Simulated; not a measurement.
# CClF2 (charge +1): what the fields show

The calculation's input:

```
crystal:
  periodic: [false, false, false]
  atoms:
    - {symbol: F, position_ang: [0.303353, 1.177409, -0.416440]}
    - {symbol: C, position_ang: [0.058898, 0.036864, 0.019895]}
    - {symbol: F, position_ang: [0.891484, -0.429571, 0.820036]}
    - {symbol: Cl, position_ang: [-1.253734, -0.784702, -0.423492]}
basis:
  gaussian: {orbitals: def2-TZVPP}
total_charge: 1
hamiltonian: {xc: pbe0, dispersion: d4}
output: {orbitals: {seedname: orbitals}}
```

Command:

```sh
dft run in.yaml --threads 2 --pin off --events-out ev --progress --plain --max-ram 4352MiB
```

Geometry: PBE0-D4/def2-TZVP.

These are results of RKS PBE0-D4/def2-TZVPP, not measurements.

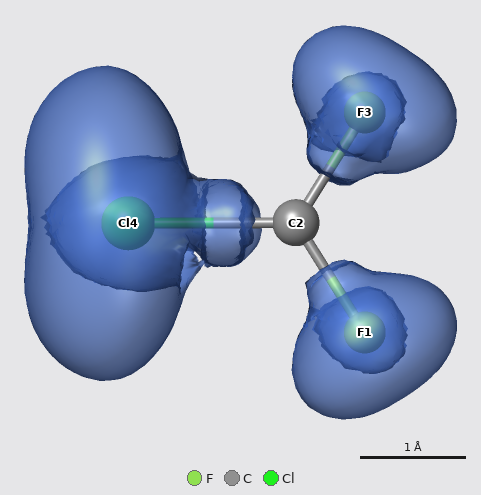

Figure 1. Isosurface of the electron localisation function at 0.75 (blue), seen across its widest extent. Core shells and regions of very low density are left out.

### Describe the localisation domains.

The surface consists of one region on Cl in which the atom's valence shell and bonds are merged and two regions on F in which the atom's valence shell and bonds are merged.


C–F (1.25 Å): the ELF peaks at about 0.85 between the atoms (a shared but strongly polarised pair). C–Cl (1.61 Å): the ELF peaks at about 0.90 between the atoms: localised, covalent bonding.

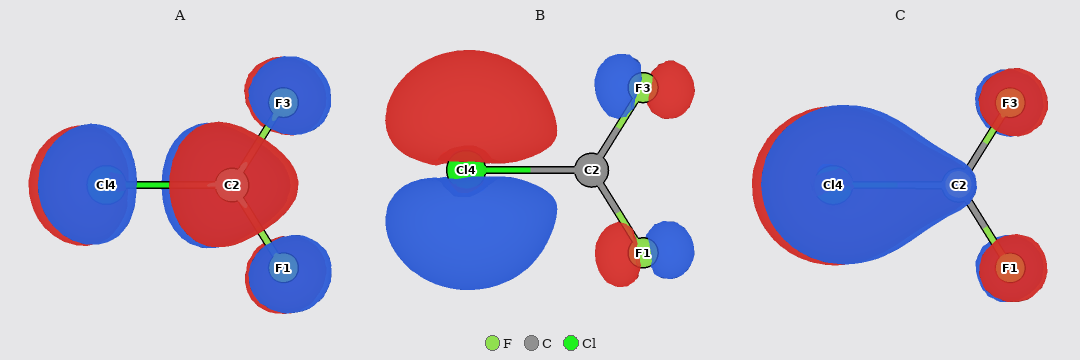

Figure 2. Three frontier orbitals at ±0.15 Å⁻³ᐟ² (red and blue are the two phases), in no order.

### Order the three orbitals by energy and name them.

C is the HOMO−1 (−18.38 eV). It lies mainly on Cl4 (about 80 %) and C2 (about 10 %); it changes sign across the molecular plane (π type). B is the HOMO (−17.78 eV). It lies mainly on Cl4 (about 85 %); it is symmetric in the molecular plane (an in-plane orbital: σ, lone-pair or in-plane π type); largely a lone pair of Cl4. A is the LUMO (−10.21 eV). By Hirshfeld shares it lies mainly on C2 (about 45 %), Cl4 (about 25 %), F1 (about 15 %) and F3 (about 15 %); it changes sign across the molecular plane (π type); π-antibonding (a node) across C2–Cl4.

### What is the HOMO–LUMO gap?

7.57 eV between the orbital energies.

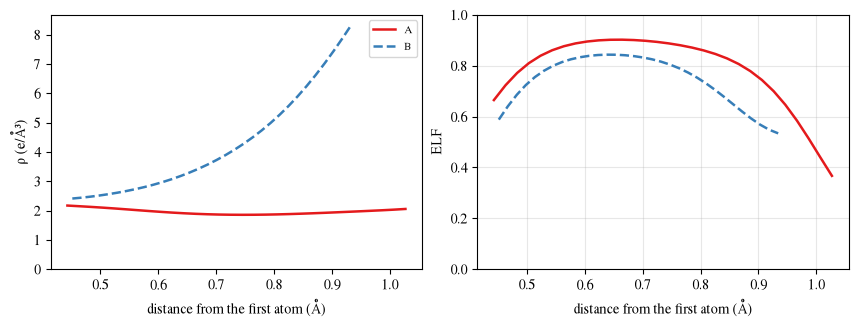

Figure 3. Electron density and ELF along straight lines between neighbouring atoms. The curves leave out the atomic cores.

### Which curve belongs to which contact (C–Cl and C–F)? The first atom named is at distance zero.

Curve A: C–Cl (1.61 Å): ρ is about 1.9 e/Å³ halfway; the ELF peaks at about 0.90 between the atoms: localised, covalent bonding. Curve B: C–F (1.25 Å): ρ is about 3.1 e/Å³ halfway; the ELF peaks at about 0.85 between the atoms (a shared but strongly polarised pair).

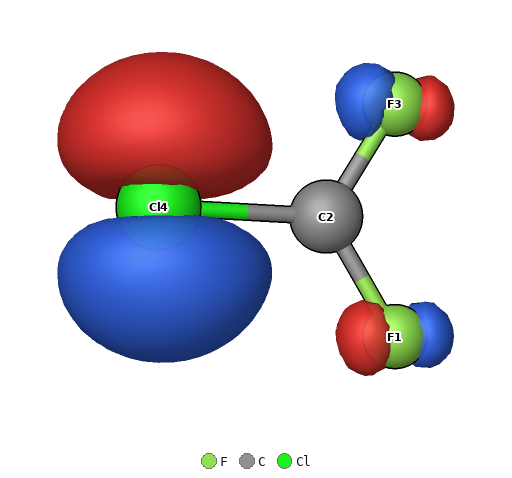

Figure 4. The HOMO at ±0.2 Å⁻³ᐟ² (red and blue are the two phases), seen at a tilt.

### What is the character of this orbital?

It lies mainly on Cl4 (about 85 %); it is symmetric in the molecular plane (an in-plane orbital: σ, lone-pair or in-plane π type); largely a lone pair of Cl4. Its energy is −17.78 eV.

The PBE0-D4/def2-TZVPP run behind this (4 atoms in its input) took 1.6 s (wall time) on 2 threads of Arm Neoverse V1. The host was shared, so the time is rough. The program was a development build.
